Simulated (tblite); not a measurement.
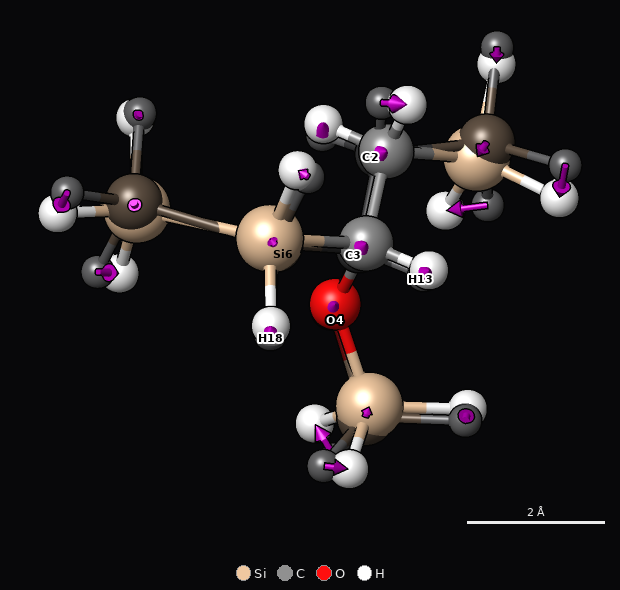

A relaxation of C2H14OSi4. The starting structure is drawn faded, the final one solid; purple arrows show the displacements, at their true length. The two geometries are superimposed by the best rigid fit.

Style: ball-and-stick. Shown at a tilt.

Level of theory: GFN2-xTB geometry optimisation, gas phase in tblite. 

Which element moves most?

Answer. Hydrogen: up to 0.67 Å, against 0.37 Å for oxygen.

What did the optimiser do to the structure, and how much energy did it gain?

Answer. The atom that moves furthest after the best rigid fit is an H atom (0.67 Å). By element the largest moves are H 0.67 Å, O 0.37 Å, Si 0.30 Å, C 0.30 Å. Among the contacts that change: O–Si 1.669 → 1.613 Å, C–Si 1.864 → 1.904 Å, C–O 1.458 → 1.420 Å, H–Si 1.493 → 1.455 Å. Among the angles between lasting bonds that change: O–Si–H 109.0° → 99.4°, O–C–Si 115.1° → 105.5°, C–O–Si 120.0° → 129.2°. The energy falls by 35.6 kJ/mol in 130 geometry steps.

Timing: the GFN2-xTB geometry optimisation behind this (21 atoms in its input) needed 1.4 s of wall time on one thread of Arm Neoverse V1, with a peak memory of 0.18 GiB. The host was shared with other jobs.
